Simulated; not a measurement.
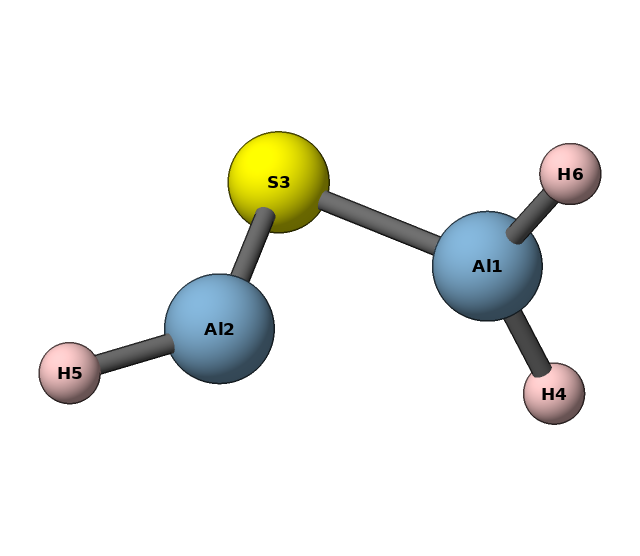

The questions are on Mulliken charges. Charge 0, doublet. The computed structure is the end point of a PBE-D4/def2-SVP optimisation. No frequency run is at hand to confirm it as a minimum. Properties computed with UKS PBE-D4/def2-SVP.

Question: Which atom carries the highest charge (most positive or least negative)?

Answer: Al1 (0.35 e).

Question: And the lowest?

Answer: S3 (−0.35 e).

List the Mulliken charges.

```json
{"atom": "Al1", "value (e)": "0.35"}
{"atom": "Al2", "value (e)": "0.30"}
{"atom": "S3", "value (e)": "−0.35"}
{"atom": "H4", "value (e)": "−0.12"}
{"atom": "H5", "value (e)": "−0.06"}
{"atom": "H6", "value (e)": "−0.12"}
```

Mulliken values depend strongly on the basis set and can even reverse the polarity of a bond.

Timing: the run behind this (6 atoms in its input) took 39 s of wall time on 2 threads of Intel Xeon Platinum 8259CL. The host was shared with other jobs. The program was a development build.
